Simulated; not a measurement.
**Molecular dynamics, with input and output: C2H10OSi2 (part 3 of 3)**

C2H10OSi2; RKS LDA/STO-3G. It belongs to a series of runs on one base structure; here: dynamics from the highest image of the converged band.

Geometry of the input (Å):
```
C  -2.1718  -0.7364  -0.9443
C  -0.8657  -0.3317  -0.2385
O  0.1883  -0.0770  -1.2389
Si 1.9027  -0.1972  -0.3574
Si 1.6559  0.9551  1.5771
H  -2.0331  -1.6735  -1.5065
H  -2.9667  -0.8884  -0.1962
H  -2.4910  0.0518  -1.6441
H  -0.5438  -1.1300  0.4714
H  -1.0122  0.6004  0.3544
H  0.8816  -1.1225  -1.2254
H  2.5634  0.8181  -1.1933
H  1.1114  2.2940  1.4201
H  0.8073  0.2776  2.5394
H  2.9517  1.1090  2.2114
```

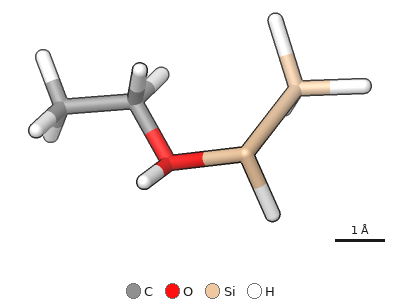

*The geometry at step 108 of the log (stick view, seen at a tilt).*

Trajectory as extended XYZ, continued:
```
15
Properties=species:S:1:pos:R:3:forces:R:3 step=15 time_fs=7.5 energy=-19698.23882 temperature=124.2
C    -2.1863   -0.7251   -0.9595    1.7820  -1.3458   0.7282
C    -0.8588   -0.3254   -0.2036   -0.6911  -1.0459  -3.4143
O     0.2145   -0.0703   -1.2389   -0.8801   0.5886   0.4040
Si    1.9058   -0.2114   -0.3550    0.5932  -0.7550   0.1409
Si    1.6422    0.9621    1.5732    1.3335   0.3396   0.1797
H    -2.0075   -1.6792   -1.5011    0.2185   0.4646  -0.1412
H    -2.9048   -1.0173   -0.2095   -0.9289   0.2519   0.7279
H    -2.5901    0.0013   -1.6479   -0.1474   0.8324  -0.3342
H    -0.5791   -1.1450    0.4469    0.5108  -0.9542   0.6807
H    -0.9328    0.5607    0.3958   -0.2081   1.4992   0.7061
H     0.7475   -1.0284   -1.4678   -0.4418  -0.2210   0.5075
H     2.5216    0.7980   -1.2294    0.0223   0.4515   0.1772
H     1.0974    2.3040    1.5006    0.0326   0.1769  -0.0674
H     0.8541    0.3378    2.6100   -0.0773  -0.2764   0.0414
H     3.0297    1.0894    2.1392   -1.1181  -0.0062  -0.3364
15
Properties=species:S:1:pos:R:3:forces:R:3 step=31 time_fs=15.5 energy=-19698.45191 temperature=250.2
C    -2.1713   -0.7393   -0.9403    0.4034   0.0528  -0.4363
C    -0.8701   -0.3384   -0.2377    0.1406   0.1688   0.4778
O     0.2115   -0.0501   -1.2265   -0.8376   0.0788   0.2615
Si    1.9228   -0.2380   -0.3502    1.0011   0.3803  -0.0893
Si    1.6363    0.9751    1.5682   -1.8690  -0.0229  -0.5335
H    -1.9127   -1.5937   -1.6083   -0.6414   0.1061   0.4121
H    -2.9484   -0.9713   -0.1979    0.1020  -0.5171   0.0820
H    -2.5897    0.0655   -1.5562    0.2017   0.2994  -0.2187
H    -0.5115   -1.1778    0.4184   -0.0835   0.2925  -0.0884
H    -0.9072    0.5876    0.3719   -0.3529   0.0066   0.1088
H     0.4010   -1.0123   -1.5320    0.2706  -0.4758  -0.8151
H     2.4551    0.9533   -1.1352   -0.2430  -0.4779   0.4448
H     1.1143    2.3468    1.5559    0.0104  -0.2712  -0.0536
H     0.9048    0.3010    2.6492    0.1214   0.1503  -0.3368
H     2.9248    1.1047    2.0592    1.7763   0.2295   0.7847
15
Properties=species:S:1:pos:R:3:forces:R:3 step=46 time_fs=23.0 energy=-19698.40572 temperature=223.4
C    -2.1517   -0.7393   -0.9310   -1.7049   0.1968  -0.6622
C    -0.8782   -0.3430   -0.2581    0.7472   0.0434   3.1551
O     0.1855   -0.0435   -1.2161    0.3370   0.0888  -0.5539
Si    1.9539   -0.2622   -0.3442   -0.0791  -0.0726   0.3372
Si    1.6251    0.9880    1.5598    1.6616  -0.3322   0.3681
H    -2.0381   -1.5740   -1.6469    0.2525   0.0790  -0.0079
H    -2.9260   -1.0813   -0.1870    0.6112   0.6273  -0.5127
H    -2.4843    0.1759   -1.4861   -0.3912  -0.8226   0.2396
H    -0.4484   -1.1606    0.4293   -0.6645   0.7966  -0.4696
H    -1.0362    0.6110    0.3749    0.4145  -1.2595  -0.8161
H     0.1524   -0.8998   -1.7935    0.3055   0.3167  -0.0662
H     2.3501    1.0137   -0.9404    0.3485   0.3825  -0.6803
H     1.1049    2.3403    1.5746   -0.2429   0.1097  -0.0963
H     0.9470    0.2781    2.6172   -0.2543   0.0224   0.2841
H     3.0315    1.1670    2.1143   -1.3409  -0.1762  -0.5189
15
Properties=species:S:1:pos:R:3:forces:R:3 step=62 time_fs=31.0 energy=-19698.43377 temperature=238.9
C    -2.1672   -0.7378   -0.9521   -1.1178   0.7416   1.1536
C    -0.8713   -0.3618   -0.2183   -0.7881   0.6474  -0.7870
O     0.1708   -0.0346   -1.2177    0.9581   0.6004   0.8351
Si    1.9883   -0.2818   -0.3362   -0.2813   1.1401  -0.7747
Si    1.6233    0.9938    1.5540   -0.5078  -0.4681   0.0331
H    -2.0594   -1.5401   -1.6784    0.2644  -0.5220  -0.3191
H    -2.8887   -1.0612   -0.1620    0.2133   0.0176  -0.5531
H    -2.6172    0.1546   -1.4510    0.3798  -0.4542   0.1650
H    -0.5221   -1.1335    0.5067    0.0959  -0.1638  -0.2181
H    -1.0667    0.5942    0.3568    0.4469  -0.5946  -0.2786
H     0.0218   -0.6017   -2.0704   -0.0213  -0.2004   0.8542
H     2.3561    1.0637   -0.9759    0.0503  -0.8520  -0.0152
H     1.0008    2.3127    1.5329    0.0272  -0.0408  -0.1612
H     0.9157    0.3152    2.6342    0.0188   0.0343  -0.0492
H     2.9381    1.2146    2.1043    0.2616   0.1144   0.1152
15
Properties=species:S:1:pos:R:3:forces:R:3 step=77 time_fs=38.5 energy=-19698.41570 temperature=228.9
C    -2.2039   -0.7358   -0.9522    0.9509   0.2936   0.6390
C    -0.8862   -0.3753   -0.2135   -0.5703   0.6350  -2.2944
O     0.1864   -0.0031   -1.1872   -0.2361  -0.2349   0.2931
Si    2.0136   -0.2868   -0.3391   -0.6973  -0.8498  -0.1837
Si    1.6160    0.9915    1.5492   -0.6378   0.0834  -0.3869
H    -1.9812   -1.5283   -1.6691   -0.1539  -0.4475  -0.3031
H    -2.9146   -1.0900   -0.2108   -0.4005  -0.4701   0.3742
H    -2.6833    0.1017   -1.4607    0.1792   0.5020  -0.2644
H    -0.5707   -1.1655    0.4527    0.5643  -1.2194   0.5444
H    -0.9482    0.5294    0.3655   -0.5138   1.1553   1.0741
H    -0.0918   -0.4928   -2.0634    0.7404  -0.0259   0.7619
H     2.4427    0.8798   -1.1171    0.1956   0.6123  -0.1915
H     0.9088    2.2691    1.4123    0.2203  -0.1043  -0.0074
H     0.8806    0.3606    2.6432    0.1310  -0.1013  -0.2058
H     2.9048    1.2960    2.1191    0.2280   0.1716   0.1505
15
Properties=species:S:1:pos:R:3:forces:R:3 step=92 time_fs=46.0 energy=-19698.47534 temperature=264.1
C    -2.2244   -0.7333   -0.9358    1.3791  -0.8572  -1.5818
C    -0.9107   -0.3613   -0.2355    0.6020  -1.6884   1.0905
O     0.2020    0.0348   -1.1275   -0.2394   0.2038  -0.8001
Si    2.0279   -0.2999   -0.3497   -0.3103  -0.2393  -0.3728
Si    1.6029    0.9897    1.5370    1.6172   0.5843  -0.3847
H    -1.9949   -1.5582   -1.6704   -0.0946   0.7247   0.3180
H    -2.9470   -1.1974   -0.2674   -0.3889   0.3591   0.6828
H    -2.6158    0.1168   -1.4951   -0.5625   0.2999  -0.0384
H    -0.5364   -1.2958    0.2976   -0.3007   0.6973  -0.0153
H    -0.9853    0.4548    0.5084   -0.1598   0.1566   0.0531
H     0.0583   -0.5700   -1.9626    0.3779   0.2744   0.6130
H     2.5602    0.8182   -1.2416   -0.3930  -0.1163   0.6643
H     0.8869    2.2207    1.2847   -0.2300   0.2362   0.0957
H     0.8778    0.3376    2.5976   -0.1775  -0.1893   0.1800
H     2.8955    1.4495    2.1746   -1.1192  -0.4458  -0.5042
15
Properties=species:S:1:pos:R:3:forces:R:3 step=108 time_fs=54.0 energy=-19698.45999 temperature=255.6
C    -2.2181   -0.7348   -0.9563   -0.3130   0.0476  -0.8501
C    -0.9199   -0.3868   -0.2221    0.8006  -1.4330   1.6815
O     0.2136    0.0918   -1.0732   -0.1709   0.1933  -0.2425
Si    2.0336   -0.3223   -0.3633   -0.4922   0.1945   0.8124
Si    1.6006    0.9948    1.5118   -1.5390  -0.7532  -1.1645
H    -2.0246   -1.5263   -1.7383   -0.3826   0.5416   0.8130
H    -2.9591   -1.0731   -0.1941    0.4562  -0.2450  -0.3860
H    -2.6918    0.1382   -1.4513    0.3597  -0.0831   0.0131
H    -0.5324   -1.3666    0.2631   -0.4714   1.2582  -0.2914
H    -1.0966    0.3674    0.6176    0.4787  -0.5061  -1.0571
H     0.3517   -0.6746   -1.7552   -0.4833   0.0447  -0.0628
H     2.5499    0.8356   -1.1347    0.0003   0.2460  -0.0318
H     0.8029    2.1928    1.2127    0.0422  -0.3337   0.0950
H     0.8483    0.2712    2.5449    0.1443   0.2530  -0.2204
H     2.7080    1.5117    2.1662    1.5705   0.5753   0.8917
15
Properties=species:S:1:pos:R:3:forces:R:3 step=123 time_fs=61.5 energy=-19698.34934 temperature=189.1
C    -2.2108   -0.7154   -0.9900   -0.2603   0.1510   1.5810
C    -0.9066   -0.4517   -0.1918    0.0336   2.2039  -0.1153
O     0.2177    0.1454   -1.0329   -0.8846  -1.1168   0.3876
Si    2.0306   -0.3381   -0.3626   -0.0506   1.1377   0.8042
Si    1.5955    0.9946    1.4766    0.9967  -0.0348   0.8818
H    -2.1330   -1.5193   -1.7259    0.2225  -0.1594  -0.3483
H    -2.8965   -1.0699   -0.1752    0.0731   0.1537  -0.7213
H    -2.6599    0.1992   -1.4321    0.4099  -0.2761   0.0606
H    -0.5585   -1.3448    0.3517    0.2878  -0.4514  -0.0171
H    -1.0791    0.3673    0.5670   -0.0351  -0.6198  -0.3539
H     0.4174   -0.6969   -1.5859   -0.0046  -0.2782  -1.1664
H     2.5144    0.9180   -1.0176    0.1162  -0.2823  -0.2601
H     0.6942    2.0924    1.1748    0.0542   0.1579  -0.1482
H     0.8336    0.2697    2.4739   -0.0119  -0.0597   0.2187
H     2.7401    1.5980    2.2630   -0.9468  -0.5258  -0.8033
15
Properties=species:S:1:pos:R:3:forces:R:3 step=138 time_fs=69.0 energy=-19698.47760 temperature=265.5
C    -2.1934   -0.7019   -0.9865    0.6660   0.5205   1.0464
C    -0.8827   -0.4708   -0.1738   -0.9681   1.0598  -1.6572
O     0.2008    0.1512   -0.9971    0.1906  -0.7688  -0.4862
Si    2.0253   -0.3356   -0.3473    0.0654   0.6171   0.1586
Si    1.5936    0.9878    1.4495   -0.6108  -0.4243   0.3900
H    -2.1341   -1.4554   -1.7473    0.5796  -0.8266  -1.0109
H    -2.9526   -1.0790   -0.2884   -0.2343   0.3604   0.2285
H    -2.4968    0.2484   -1.4443   -0.2668   0.0650   0.0543
H    -0.5262   -1.3485    0.3345    0.5898  -1.3974   0.5727
H    -1.0946    0.3046    0.5572   -0.0637   0.5575   0.8618
H     0.3802   -0.5686   -1.7243   -0.4709   0.1295  -0.1918
H     2.5376    0.9008   -1.0341   -0.0497  -0.3064  -0.1308
H     0.6434    2.0270    1.0820    0.1410   0.1767  -0.0243
H     0.8411    0.2718    2.4658    0.0312  -0.0347   0.1145
H     2.6507    1.6065    2.1966    0.4007   0.2717   0.0743
15
Properties=species:S:1:pos:R:3:forces:R:3 step=154 time_fs=77.0 energy=-19698.54412 temperature=304.5
C    -2.1524   -0.6929   -0.9749    0.5420   1.2685  -1.0194
C    -0.8807   -0.4719   -0.1644    0.4055  -1.7358   0.3558
O     0.1899    0.1274   -0.9792    0.4368   0.4073  -1.0247
Si    2.0195   -0.3244   -0.3281   -0.2541  -1.3693  -0.6114
Si    1.5837    0.9766    1.4319   -1.0180   0.5772   0.3753
H    -1.9408   -1.3812   -1.8080   -0.3904  -0.3882   0.1694
H    -3.0295   -0.9472   -0.3844   -0.1229  -0.7564   0.4563
H    -2.4142    0.2777   -1.4266   -0.0080   0.1267  -0.1912
H    -0.4507   -1.4361    0.2524   -0.4119   0.4275  -0.1520
H    -1.0491    0.2081    0.6750    0.0201   0.5433   0.4868
H     0.0914   -0.2959   -1.9284   -0.0022   0.1046   0.8748
H     2.5525    0.7827   -1.1430   -0.0025   0.5054  -0.0980
H     0.6667    2.0389    0.9858    0.1161  -0.1990   0.3732
H     0.8740    0.2739    2.5097    0.1413   0.2507  -0.2535
H     2.6473    1.6705    2.0849    0.5482   0.2377   0.2585
15
Properties=species:S:1:pos:R:3:forces:R:3 step=169 time_fs=84.5 energy=-19698.31735 temperature=170.9
C    -2.1104   -0.6457   -0.9932   -0.2679  -1.3274  -0.9378
C    -0.8733   -0.5016   -0.1313    1.6127  -1.1468   0.6687
O     0.1916    0.1187   -0.9796   -0.8248   0.0947   0.1159
Si    2.0117   -0.3334   -0.3244    0.0533  -0.7564  -1.7244
Si    1.5667    0.9797    1.4252    1.4044   1.7442   0.5979
H    -1.9012   -1.4495   -1.7827   -0.2834   1.2268   0.7637
H    -2.9610   -1.0408   -0.4064    0.0211   0.3395   0.0093
H    -2.3686    0.3194   -1.4703   -0.1815  -0.2128   0.0739
H    -0.4692   -1.5476    0.1923   -0.5969   1.4760  -0.2519
H    -0.9491    0.1537    0.7845   -0.2137  -0.3545  -0.5391
H    -0.1924   -0.0646   -1.9296    1.0736  -0.1072   0.4962
H     2.5165    0.7941   -1.2195   -0.2268  -0.2403   0.6289
H     0.6767    2.0454    1.0416   -0.4090   0.3040   0.0763
H     0.9197    0.3338    2.5317   -0.1416  -0.1809   0.4051
H     2.7496    1.7428    1.9895   -1.0195  -0.8590  -0.3826
15
Properties=species:S:1:pos:R:3:forces:R:3 step=185 time_fs=92.5 energy=-19698.41852 temperature=230.3
C    -2.0812   -0.6159   -1.0122   -0.4590  -1.6125   0.2938
C    -0.8271   -0.5413   -0.1112   -1.1924   0.7410  -1.0152
O     0.1835    0.1184   -0.9543    1.0227   0.2478   0.4520
Si    2.0005   -0.3618   -0.3495   -0.6889  -0.3522  -0.1177
Si    1.5542    1.0083    1.4269   -1.7308  -0.5511  -0.0390
H    -1.8962   -1.3814   -1.8181   -0.1277   0.6464   0.5272
H    -2.9130   -1.0138   -0.3935    0.0202   0.2195  -0.2883
H    -2.3980    0.3276   -1.4822    0.2187   0.2334   0.2603
H    -0.5313   -1.5707    0.1953    0.3491   0.0156  -0.0629
H    -0.9593    0.0867    0.8216    0.1381  -0.2768  -0.6862
H    -0.0998    0.0300   -1.9471    0.1711  -0.5018   0.7641
H     2.4281    0.8256   -1.0905    0.3608   0.5256  -0.4087
H     0.5873    2.0911    1.1827    0.3298  -0.1870  -0.0528
H     0.9772    0.3796    2.6211    0.2092   0.0161  -0.2559
H     2.7147    1.6276    1.8823    1.3791   0.8359   0.6295
15
Properties=species:S:1:pos:R:3:forces:R:3 step=200 time_fs=100.0 energy=-19698.45530 temperature=252.6
C    -2.0724   -0.6230   -1.0069   -0.6233   1.0865   0.9761
C    -0.8205   -0.5687   -0.1462   -1.2115   1.3104  -0.1696
O     0.2078    0.1283   -0.9022    0.6048   0.5285  -1.0163
Si    1.9810   -0.3887   -0.3805    0.2095   1.5868   0.6501
Si    1.5357    1.0351    1.4335    1.6272  -0.4650   0.6013
H    -1.9016   -1.2448   -1.8614   -0.0789  -1.0264  -0.9943
H    -2.9570   -0.9290   -0.4290    0.1191  -0.5034  -0.0114
H    -2.3166    0.3873   -1.3590    0.1298   0.2838  -0.1338
H    -0.4582   -1.5279    0.1554    0.6008  -1.8751   0.4471
H    -0.9603    0.0424    0.7612   -0.0890   0.1667   0.3224
H     0.0471   -0.1465   -1.8778   -0.0459  -0.1054   0.0280
H     2.4428    0.9155   -1.0412   -0.1233  -0.8013  -0.0607
H     0.5815    2.1224    1.2794    0.0517   0.0709  -0.1840
H     1.0920    0.3915    2.6638   -0.1270  -0.0365  -0.0778
H     2.8332    1.6463    1.8872   -1.0440  -0.2204  -0.3772
```

Key numbers:

| quantity | value |
| --- | --- |
| outcome | finished |
| mean temperature over the second half | 239 K |
| trajectory | 200 steps, 100 fs |
| ensemble | nve |
| temperature in the input | 300.0 K |
| time step | 0.5 fs |
| potential energy (last step) | −19698.4553 eV |
| mean-field energy (last step) | −19698.4553 eV |
| largest force (length of the vector) (last step) | 2.019 eV/Å |
| hardware | 1 thread of Arm Neoverse V2, 24 GiB of memory available, shared host |
| wall time | 6.5 min |
| peak memory | 0.098 GiB |

Remarks:

So short a trajectory is not equilibrated.
